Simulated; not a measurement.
# CH₄AlFO₂ (SMILES C[O][Al]([OH])[F]): what the fields show

```xyz
9

C     0.1775   -1.5112   -0.5415
O     0.6779   -0.2042   -0.5898
Al    0.2673    1.2440    0.1286
O    -1.0339    1.3364    1.1937
F     1.1605    2.5756   -0.2266
H     0.9569   -2.1945   -0.1901
H    -0.1253   -1.8302   -1.5436
H    -0.6874   -1.6053    0.1247
H    -1.3049    2.1431    1.6276
```

Geometry: PBE0-D4/def2-TZVP.

Method: RKS PBE0-D4/def2-TZVPP.

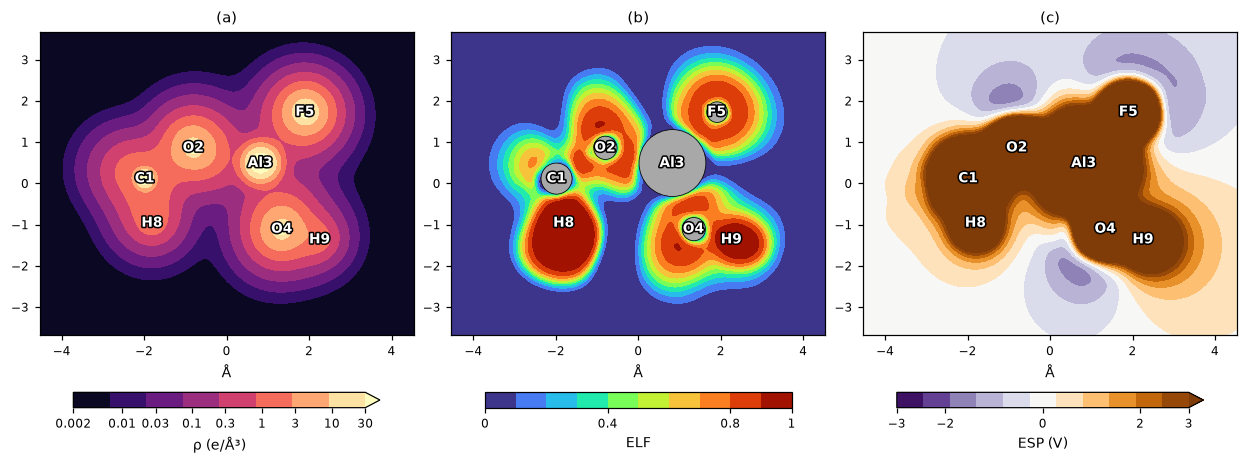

Figure 1. (a) total electron density; (b) electron localisation function; (c) molecular electrostatic potential on the plane of atoms O2, Al3 and O4. Grey discs cover the atomic cores in the ELF map.

Question: What do the fields say about this system?

Answer: Atoms in the plane: C, O, Al, F and H.
C–O (1.40 Å): ρ is about 2.1 e/Å³ halfway, with its minimum of 1.8 e/Å³ about 0.5 Å from C; the ELF peaks at about 0.90 between the atoms, as expected for a polar covalent bond.
Al–F (1.64 Å): ρ at the midpoint is about 0.93 e/Å³; the ELF peaks at about 0.85 in the valence shell of F, 0.6 Å from its nucleus, and is about 0.40 at the midpoint.
Al–O (1.67 Å): the density is about 0.95 e/Å³ at the midpoint; the ELF peaks at about 0.85 in the valence shell of O, 0.6 Å from its nucleus, and is about 0.45 at the midpoint.
O–H (0.96 Å): ρ at the midpoint is about 3.8 e/Å³; the ELF climbs to about 1 towards the hydrogen, as it does in any bond to H: a covalent bond by its length.
C–H (1.10 Å): ρ at the midpoint is about 2 e/Å³; the ELF climbs to about 1 towards the hydrogen (an ordinary covalent bond to hydrogen).
The ELF also peaks beside O4, O2 and F5, away from the bonds: lone-pair regions.
In this plane, outside the dense part of the molecule, the potential is most negative (−1.7 V) near O2.

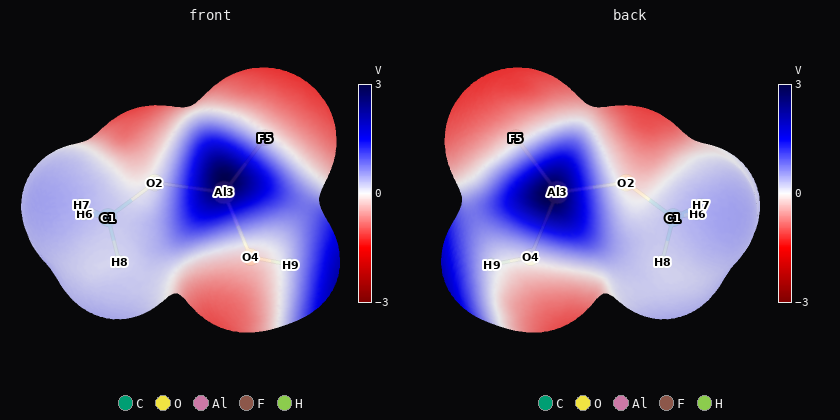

Figure 2. The electrostatic potential painted on the density surface at 0.001 e/bohr³, seen from the front and from behind; red is negative and blue positive.

Question: Where is the surface potential most negative and most positive?

Answer: The most negative region (about −1.2 V) lies over F5, the most positive (about +2.9 V) over Al3.

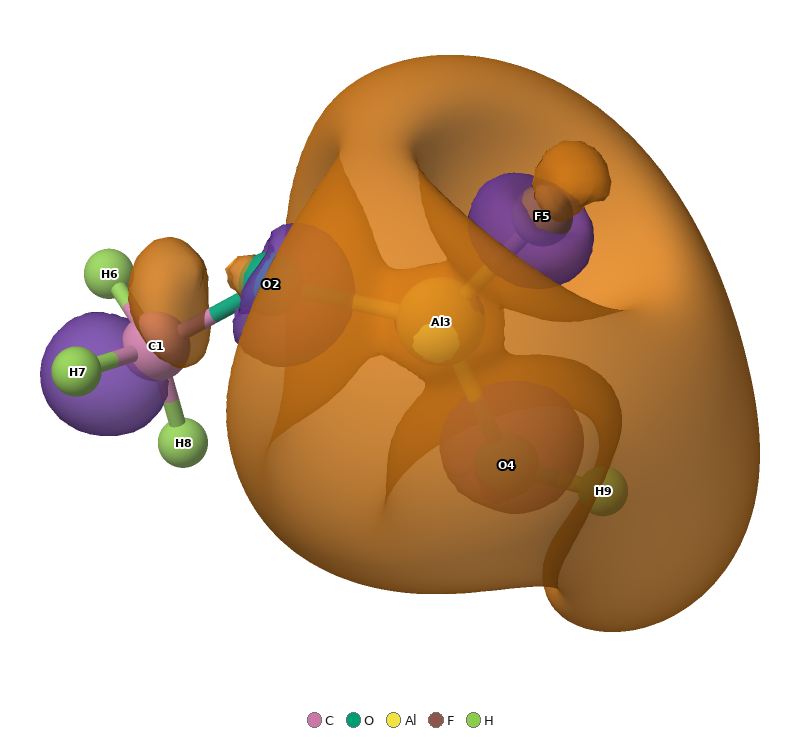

Figure 3. One frontier orbital at ±0.06 Å⁻³ᐟ² (orange and purple are the two phases), seen at a tilt.

Question: Which orbital is it: HOMO or LUMO?

Answer: The LUMO, at −0.64 eV. It lies mainly on Al3 (about 65 %), O4 (about 10 %), H9 (about 10 %), F5 (about 5 %) and O2 (about 5 %).

Cost: the PBE0-D4/def2-TZVPP single point behind this (9 atoms in its input) took 4.1 s on 2 threads (processor not recorded). Launch command: `dft run in.yaml --threads 2 --pin off --events-out ev --progress --plain --max-ram 32768MiB --backend cpu`. The program was a development build.
